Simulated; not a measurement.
# interstitial Li in Si: molecular dynamics, part 2 of 3

Purpose: to see whether the interstitial stays in its void or moves on. The start is relaxed first. Runs: 120 steps of 1.5 fs under a Nosé-Hoover thermostat at 1500 K; 80 steps of 1.5 fs under a Langevin thermostat at 2100 K. The host cell (diamond) has 16 atoms; the extra atom is the last.

DFT LDA, plane waves, PAW, scalar-relativistic, collinear spin. The steps go on from the part before.

### Step 6. Frames and traces

One step in 9; energies are changes from step 0; msd is the mean square displacement from the start, the centre of mass held:

| time (fs) | T (K) | potential energy change (meV/atom) | conserved energy change (meV/atom) | msd Si (Å²) | msd Li (Å²) |
| --- | --- | --- | --- | --- | --- |
| 0.0 | 1500 | 0.0 | 0.00 | 0.000 | 0.000 |
| 13.5 | 735 | 93.5 | 0.38 | 0.019 | 0.004 |
| 27.0 | 766 | 89.9 | 0.20 | 0.043 | 0.019 |
| 40.5 | 864 | 79.0 | 0.20 | 0.068 | 0.092 |
| 54.0 | 532 | 120.6 | 0.26 | 0.098 | 0.123 |
| 67.5 | 338 | 145.1 | 0.27 | 0.118 | 0.109 |
| 81.0 | 413 | 137.1 | 0.28 | 0.116 | 0.076 |
| 94.5 | 775 | 95.4 | 0.22 | 0.096 | 0.071 |
| 108.0 | 869 | 88.0 | 0.22 | 0.076 | 0.087 |
| 121.5 | 749 | 106.7 | 0.29 | 0.060 | 0.033 |
| 135.0 | 1048 | 75.0 | 0.25 | 0.044 | 0.004 |
| 148.5 | 1189 | 64.3 | 0.19 | 0.040 | 0.028 |
| 162.0 | 785 | 118.9 | 0.35 | 0.055 | 0.011 |
| 175.5 | 833 | 117.2 | 0.28 | 0.069 | 0.030 |
| 180.0 | 892 | 111.4 | 0.27 | 0.073 | 0.077 |

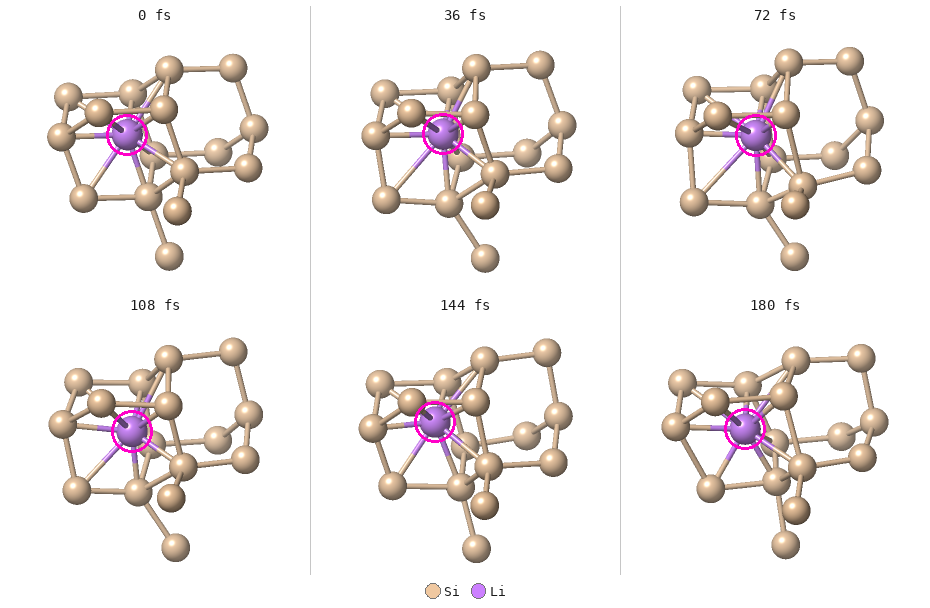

Six frames of the run, seen slightly off an axis. Each atom of the cell is drawn once, at one copy chosen for all pictures, so bonds across the cell's faces may be missing. Atoms are followed across the cell's faces. Sticks are the contacts of the first frame, kept unless stretched by 40 %.

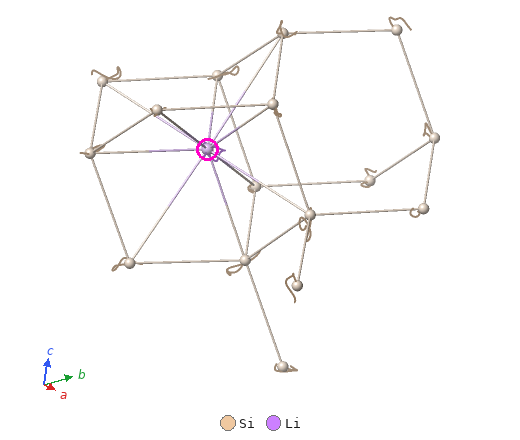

The track of every atom over the whole run, drawn from its starting place (pale balls).

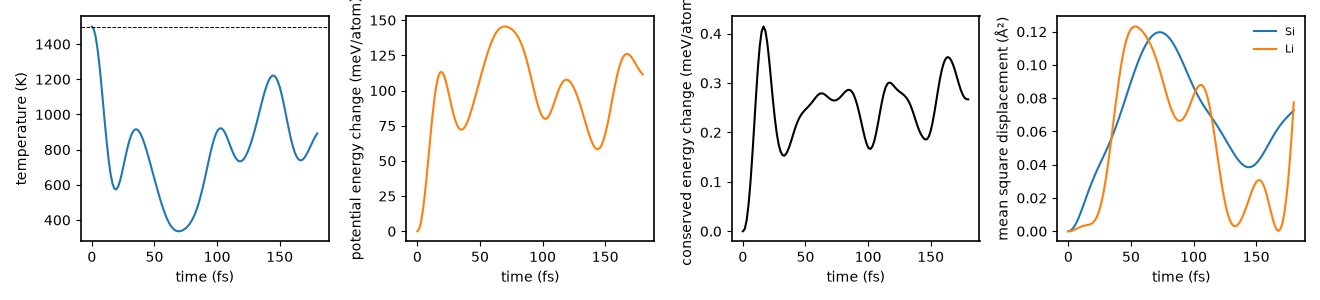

Traces against time; each panel has its own scale. The dashed line is the set temperature.

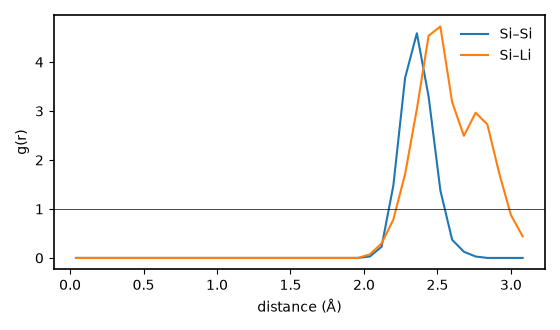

Pair distribution functions over the second half of the run, in bins of 0.08 Å, lightly smoothed, out to 3.1 Å.

First peaks of g(r) (not always the tallest), and, where a minimum follows, the mean number of second-named atoms round a first-named one up to the next minimum:

| pair | peak (Å) | height | minimum (Å) | neighbours |
| --- | --- | --- | --- | --- |
| Si–Si | 2.36 | 4.6 | 2.84 | 4.0 |
| Si–Li | 2.52 | 4.7 | - | - |

### Step 7. Snapshots as a file

Extended XYZ, with forces in eV/Å:

```xyz
17
Lattice="0.000 5.430 5.430 5.430 0.000 5.430 5.430 5.430 0.000" Properties=species:S:1:pos:R:3:forces:R:3 pbc="T T T" time_fs=30.0 T=852 dE=1.3523
Si   -0.109    0.043    0.214    0.217   -0.276   -0.592
Si    1.399    1.130    1.431    0.482    1.308    0.463
Si    2.315    2.716   -0.059    1.352   -0.197    0.403
Si    4.099    3.884    1.300   -1.888    0.373    0.403
Si    2.834   -0.133    2.735   -0.449    0.440   -0.338
Si    4.124    1.273    4.110   -0.654    1.104   -0.025
Si    5.445    2.630    2.669   -0.231   -0.470    0.151
Si    6.599    4.164    3.925    0.389   -0.100    0.531
Si    0.238    2.617    2.859   -0.244    0.627   -0.422
Si    1.326    4.417    4.122    1.208   -1.437   -0.311
Si    2.811    5.564    2.593   -0.221   -0.897    0.074
Si    3.953    6.933    4.058    0.599   -1.059    0.777
Si    2.719    2.772    5.363    0.325    0.867    0.118
Si    4.258    4.009    6.858   -0.185   -1.200   -0.635
Si    5.429    5.441    5.463   -0.693    1.185   -0.335
Si    6.833    6.857    6.714    0.108   -0.399   -0.451
Li    9.617    9.361    9.568   -0.115    0.133    0.188
17
Lattice="0.000 5.430 5.430 5.430 0.000 5.430 5.430 5.430 0.000" Properties=species:S:1:pos:R:3:forces:R:3 pbc="T T T" time_fs=60.0 T=407 dE=2.3147
Si   -0.093    0.068    0.191    0.163   -0.117    0.440
Si    1.455    1.214    1.570   -0.074   -0.047   -1.071
Si    2.307    2.724   -0.096   -0.554   -0.799   -0.074
Si    3.661    3.709    1.419    2.336    0.491    0.001
Si    2.884   -0.180    2.728    0.226   -0.067   -0.181
Si    4.011    1.415    4.142    0.242   -0.898   -0.153
Si    5.388    2.491    2.641    0.052    0.876   -0.335
Si    6.517    4.214    3.905   -0.037   -0.331    0.174
Si    0.380    2.696    2.933   -0.794   -0.321    0.278
Si    1.532    4.415    4.096   -1.148    0.352   -0.015
Si    2.855    5.494    2.514   -0.460    1.118    0.682
Si    3.958    6.849    4.184   -0.610    0.876   -1.742
Si    2.811    3.010    5.321   -0.289   -1.502    0.436
Si    4.413    3.712    6.761   -0.105    2.251    0.480
Si    5.272    5.644    5.437    1.390   -2.370    0.960
Si    6.908    6.845    6.554   -0.185    0.489    0.447
Li    9.672    9.337    9.792   -0.154    0.000   -0.327
17
Lattice="0.000 5.430 5.430 5.430 0.000 5.430 5.430 5.430 0.000" Properties=species:S:1:pos:R:3:forces:R:3 pbc="T T T" time_fs=90.0 T=629 dE=1.9070
Si   -0.052    0.018    0.272   -0.469   -0.087   -0.340
Si    1.452    1.300    1.496   -0.002   -1.115    0.858
Si    2.271    2.591   -0.139    0.811    0.894   -0.253
Si    3.733    3.747    1.478    0.254    1.259   -1.154
Si    2.963   -0.232    2.680   -1.661    1.035   -0.375
Si    3.978    1.350    4.105    1.101   -0.440    0.130
Si    5.341    2.546    2.569    0.341   -0.115    0.724
Si    6.475    4.164    3.917    1.027   -0.746   -0.425
Si    0.317    2.689    3.021   -0.117   -0.180   -0.817
Si    1.492    4.432    4.104   -0.497   -0.269    0.812
Si    2.767    5.622    2.560   -0.371   -0.828   -0.542
Si    3.950    6.863    4.019    0.913   -0.134    1.269
Si    2.845    2.941    5.381    0.346    0.166   -0.309
Si    4.487    3.913    6.810   -1.217   -0.984    1.141
Si    5.366    5.432    5.505    0.516    1.956   -1.616
Si    6.912    6.925    6.526   -0.976   -0.348    0.708
Li    9.521    9.421    9.782    0.000   -0.066    0.190
17
Lattice="0.000 5.430 5.430 5.430 0.000 5.430 5.430 5.430 0.000" Properties=species:S:1:pos:R:3:forces:R:3 pbc="T T T" time_fs=120.0 T=738 dE=1.8296
Si   -0.098   -0.020    0.288    1.142    0.933   -0.779
Si    1.392    1.205    1.510   -0.958    2.112   -1.104
Si    2.424    2.581   -0.174    0.781   -0.418    1.371
Si    3.941    4.074    1.304   -1.896   -1.585    1.467
Si    2.709   -0.099    2.613    1.470   -0.742    1.413
Si    4.191    1.162    4.093   -1.339    1.360   -0.006
Si    5.325    2.611    2.635   -0.805    0.202   -0.395
Si    6.689    3.978    3.842   -0.277    0.805    0.697
Si    0.208    2.670    2.931    0.216    0.568    0.109
Si    1.331    4.355    4.272    1.476   -1.155   -0.945
Si    2.603    5.609    2.566    0.307   -0.411    1.012
Si    4.094    6.811    4.072   -0.835   -0.599   -0.498
Si    2.917    2.836    5.407   -0.277   -0.030    0.339
Si    4.319    4.057    7.019    0.173   -0.042   -2.333
Si    5.554    5.497    5.298   -0.641   -0.944    0.865
Si    6.727    6.966    6.647    1.180   -0.043   -0.755
Li    9.393    9.451    9.700    0.281   -0.011   -0.456
17
Lattice="0.000 5.430 5.430 5.430 0.000 5.430 5.430 5.430 0.000" Properties=species:S:1:pos:R:3:forces:R:3 pbc="T T T" time_fs=150.0 T=1157 dE=1.1707
Si    0.032    0.038    0.103   -0.512   -0.908    0.068
Si    1.217    1.507    1.365    1.332   -1.183    0.580
Si    2.799    2.534    0.089   -0.818    0.219   -1.113
Si    3.765    4.143    1.376    1.464    0.336    0.114
Si    2.678    0.024    2.748   -0.516    0.479   -1.234
Si    4.110    1.309    4.101    0.044   -0.079   -0.367
Si    5.203    2.721    2.620    1.022    0.278   -0.142
Si    6.841    3.894    3.962   -0.151   -0.326    0.277
Si    0.105    2.784    2.820   -0.508   -0.594   -0.490
Si    1.497    4.008    4.257   -0.764    0.631   -0.088
Si    2.491    5.477    2.786   -0.072    0.604   -0.736
Si    4.066    6.624    4.034    0.643    0.743    0.039
Si    2.925    2.704    5.494   -0.209   -0.166    0.055
Si    4.175    4.171    6.716    0.447    0.468    0.961
Si    5.618    5.392    5.282   -0.201    0.068    0.399
Si    6.760    6.961    6.649   -0.605   -0.887    0.951
Li    9.578    9.456    9.386   -0.597    0.318    0.727
17
Lattice="0.000 5.430 5.430 5.430 0.000 5.430 5.430 5.430 0.000" Properties=species:S:1:pos:R:3:forces:R:3 pbc="T T T" time_fs=180.0 T=892 dE=1.8946
Si    0.130   -0.020   -0.076   -0.304    0.542    0.726
Si    1.327    1.540    1.315   -1.232   -0.330   -0.804
Si    2.994    2.527    0.118   -0.499    0.017    0.114
Si    3.840    4.239    1.521    0.994    0.377   -1.424
Si    2.578    0.243    2.613    0.804   -1.842    0.971
Si    4.030    1.477    3.985    0.859   -0.623    0.176
Si    5.336    2.878    2.601    0.419   -0.755    0.885
Si    6.909    3.759    4.163   -0.031    0.877   -1.181
Si   -0.136    2.806    2.617    0.625   -0.043    0.197
Si    1.489    3.765    4.157   -1.377    0.576    0.091
Si    2.393    5.462    2.881    1.223   -0.492    0.474
Si    4.164    6.619    3.969    0.161    0.159    0.242
Si    2.859    2.569    5.649   -0.281    0.295   -0.416
Si    4.063    4.322    6.618   -0.635   -0.416    1.347
Si    5.683    5.298    5.354   -0.557    0.606   -0.510
Si    6.686    6.752    6.849   -0.338    0.853   -0.404
Li    9.323    9.671    9.654    0.169    0.200   -0.485
```

On run 1: Against a set 1500 K the second half averages 895 K with a spread of 156 K (in equilibrium 17 atoms would scatter by about 306 K, over a far longer run); 95 meV/atom has gone into potential energy, and a thermostat that acts over some 200 fs has not made it up in 180 fs. The conserved energy strays from its start by at most 0.41 meV/atom, 0.4 % of the mean kinetic energy, which is good for a step of 1.5 fs. The farthest move is 0.59 Å, against a mean nearest distance of 2.3 Å at the start: no atom has changed site so far. The interstitial Li17 strays up to 0.36 Å from where this run began and ends 0.28 Å from it (the host's drift taken out), so it has kept its site.

### Step 8. Run 2

80 steps of 1.5 fs under a Langevin thermostat at 2100 K, starting from the last frame of an earlier run, with new velocities.

The input, input.yaml:

```yaml
crystal:
  lattice:
    - [0.0, 5.43, 5.43]
    - [5.43, 0.0, 5.43]
    - [5.43, 5.43, 0.0]
  atoms:
    - { symbol: Si, position: [-0.02078087, 0.00684022, 0.01709213] }
    - { symbol: Si, position: [0.14074248, 0.10143635, 0.14290487] }
    - { symbol: Si, position: [-0.03212081, 0.05380417, 0.49753979] }
    - { symbol: Si, position: [0.17688189, 0.10330453, 0.60385784] }
    - { symbol: Si, position: [0.0255621, 0.45558121, 0.01922439] }
    - { symbol: Si, position: [0.13186392, 0.60203781, 0.14012542] }
    - { symbol: Si, position: [0.01319667, 0.46574016, 0.51691121] }
    - { symbol: Si, position: [0.09337064, 0.67337524, 0.5989862] }
    - { symbol: Si, position: [0.51181849, -0.02989125, 0.00491742] }
    - { symbol: Si, position: [0.59246857, 0.17315421, 0.10100155] }
    - { symbol: Si, position: [0.54789211, -0.01727058, 0.45799714] }
    - { symbol: Si, position: [0.5915312, 0.13935779, 0.62742644] }
    - { symbol: Si, position: [0.49339106, 0.54691635, -0.02035635] }
    - { symbol: Si, position: [0.63329169, 0.58550809, 0.16271371] }
    - { symbol: Si, position: [0.45763917, 0.52843976, 0.51807685] }
    - { symbol: Si, position: [0.6367217, 0.62461152, 0.6067745] }
    - { symbol: Li, position: [0.92100416, 0.85696654, 0.86007001], spin: 1.0 }
magnetization:
  spin_polarized: true
basis:
  ecutwfc: 420.0
kpoints:
  mp_grid: { grid: [2, 2, 2] }
hamiltonian:
  xc: lda
scf:
  occupations: { method: fermi_dirac, width: 0.05 }
  lower_state_search: "off"
md:
  timestep: 1.5
  n_steps: 80
  ensemble: nvt_langevin
  temperature: 2100.0
  initial_velocities: maxwell_boltzmann
  seed: 377724
  friction: 0.02
```

Command:

```bash
$ dft run input.yaml --threads 1 --pin off --max-ram 3072MiB --backend cpu --events-out ev --progress --plain --runs-dir out
```

Standard output, shortened:

```text
Warning: md: disabling space-group detection — thermal motion breaks the input geometry's symmetry, so no spatial operation reduces the k-mesh or symmetrises the density; time reversal is kept, so that k and −k are solved as one point where they differ and the mesh holds both, and exact [...]
Warning: RAYON_NUM_THREADS=1 ignored (pool sized by the plan → 1); use --threads N
[...]
Pseudopotentials: kind: paw
Pseudopotential: Si, paw, valence charge 4, recommended cutoff 420 eV (normal), Si.paw
Pseudopotential: Li, paw, valence charge 3, recommended cutoff 420 eV (normal), Li.paw
Functional definition: SPW92
[...]
Crystal: 17 atoms, lattice volume = 320.206 Å³
Basis set: ecut = 420 eV, 6231 PW (Γ)
[...]
WARN: the starting moments were not kept: the SCF closed with an absolute magnetisation of 1.7e-5 μB, where they sum to 1 μB in size (1 site). That is at most 0.1 of that sum. Measured as dr2_m measures the in/out step, that magnetisation stands 5.9e-12 eV from none, at or under the [...]
md step     0: t =     0.00 fs  T =  1976.5 K  F+E_penalty+E_count = -9936.59868524 eV  E_kin = 4.343136 eV  (13 SCF iters)
[...]
Starting moments: Σ|m| = 1 μB on 1 of 17 sites; this step starts from the density that it was given
[...]
spin=Collinear: Kerker preconditioning applied to the charge; magnetization (m = ρ↑ − ρ↓) channel mixes plain (no charge-response kernel on spin).
SCF iter   2: F=—  HF=-9936.505270 eV  |F-HF|=—  |Δ(HF+E_count)|=   7.90e-3  Δρ=1.92e-3 (↑1.90e-3 ↓1.92e-3)  dr2=1.25e-2  dr2_m=9.03e-3  M=-0.000 μB ∫|m|=0.007 μB  β_m=0.65  ethr=2.94e-5  ⟨swp⟩=2.0  Hψ=832  notcnv=0
```

### Step 9. The output, continued: dynamics from the last frame of the run before

Output, continued, shortened:

```text
SCF iter   3: F=—  HF=-9936.513041 eV  |F-HF|=—  |Δ(HF+E_count)|=   7.77e-3  Δρ=7.70e-5 (↑7.27e-5 ↓7.70e-5)  dr2=1.46e-4  dr2_m=2.46e-6  M=-0.000 μB ∫|m|=0.000 μB  β_m=0.77  ethr=1.86e-5  ⟨swp⟩=2.0  Hψ=1351  notcnv=0
[...]
md step     1: t =     1.50 fs  T =  1944.2 K  F+E_penalty+E_count = -9936.51297609 eV  E_kin = 4.272179 eV  (6 SCF iters)
[...]
  atom   3  Si     0.47234574    -1.05426942     0.58469374
  atom   4  Si     1.13329291    -0.68484431     0.90308100
  atom   5  Si    -2.17925645    -2.37809110    -1.08282384
  atom   6  Si     3.21822709     0.79376163     1.57429055
  atom   7  Si    -1.88397235     1.17843388     0.00254090
  atom   8  Si    -0.96565215     2.03092378     0.65014143
[...]
--- MD trajectory: 80 steps, t = 0.0 → 120.0 fs ---
  final state: T = 1930.8 K   F+E_penalty+E_count = -9933.71110688 eV   E_kin = 4.242859 eV
```

Wall time 14 min (1 thread of Arm Neoverse V2, shared host); peak memory 0.63 GiB.

### Step 10. Frames and traces

The trajectory, every 4 steps (energies from step 0); msd is the mean square displacement from the start, the centre of mass held:

| time (fs) | T (K) | potential energy change (meV/atom) | msd Si (Å²) | msd Li (Å²) |
| --- | --- | --- | --- | --- |
| 0.0 | 1976 | 0.0 | 0.000 | 0.000 |
| 6.0 | 1689 | 41.5 | 0.005 | 0.017 |
| 12.0 | 1379 | 107.6 | 0.019 | 0.038 |
| 18.0 | 1171 | 136.7 | 0.033 | 0.083 |
| 24.0 | 1228 | 135.4 | 0.046 | 0.190 |
| 30.0 | 1415 | 116.1 | 0.056 | 0.310 |
| 36.0 | 1691 | 115.8 | 0.067 | 0.433 |
| 42.0 | 2019 | 131.5 | 0.080 | 0.416 |
| 48.0 | 1505 | 169.5 | 0.098 | 0.357 |
| 54.0 | 1453 | 181.1 | 0.113 | 0.270 |
| 60.0 | 1680 | 162.4 | 0.120 | 0.163 |
| 66.0 | 2059 | 166.7 | 0.127 | 0.108 |
| 72.0 | 1962 | 208.7 | 0.137 | 0.091 |
| 78.0 | 1671 | 258.7 | 0.147 | 0.096 |
| 84.0 | 1914 | 213.0 | 0.154 | 0.085 |
| 90.0 | 2770 | 109.2 | 0.157 | 0.065 |
| 96.0 | 3332 | 82.2 | 0.169 | 0.043 |
| 102.0 | 2690 | 135.7 | 0.196 | 0.054 |
| 108.0 | 1877 | 202.8 | 0.226 | 0.102 |
| 114.0 | 1479 | 213.6 | 0.243 | 0.188 |
| 120.0 | 1931 | 169.9 | 0.254 | 0.309 |

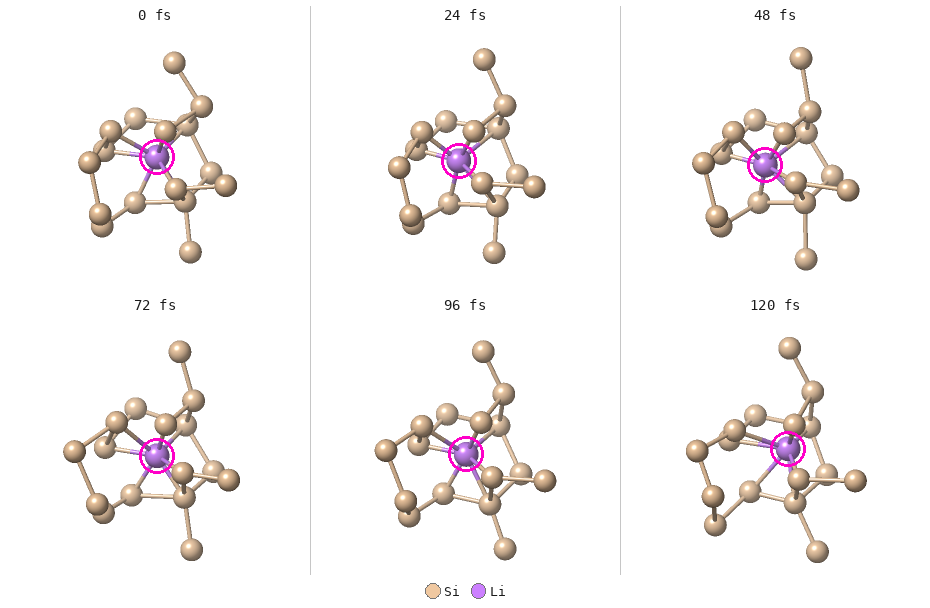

Six frames of the run, seen slightly off an axis. Each atom of the cell is drawn once, at one copy chosen for all pictures, so bonds across the cell's faces may be missing. Atoms are followed across the cell's faces. Sticks are the contacts of the first frame, kept unless stretched by 40 %.

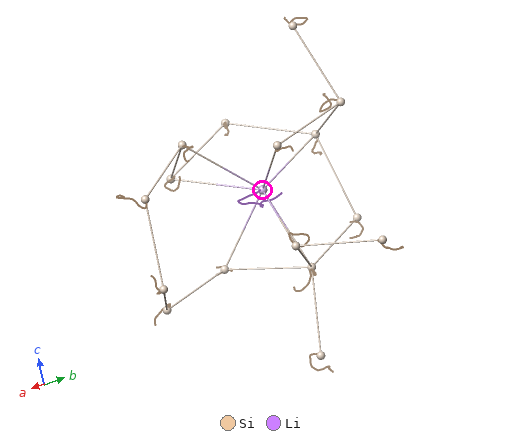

The track of every atom over the whole run, drawn from its starting place (pale balls).

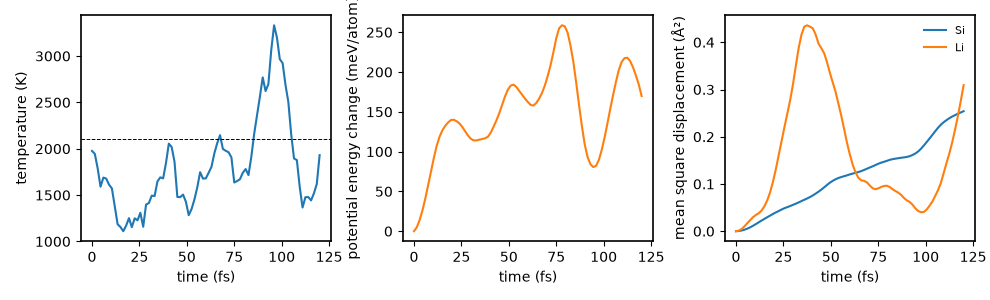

Traces against time; each panel has its own scale. The dashed line is the set temperature.

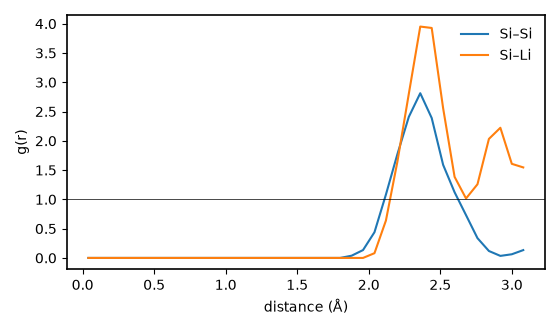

Pair distribution functions over the second half of the run, in bins of 0.08 Å, lightly smoothed, out to 3.1 Å.

First peaks of g(r) (not always the tallest), and, where a minimum follows, the mean number of second-named atoms round a first-named one up to the next minimum:

| pair | peak (Å) | height | minimum (Å) | neighbours |
| --- | --- | --- | --- | --- |
| Si–Si | 2.36 | 2.8 | - | - |
| Si–Li | 2.36 | 4.0 | - | - |

(Continued in part 3 of 3.)
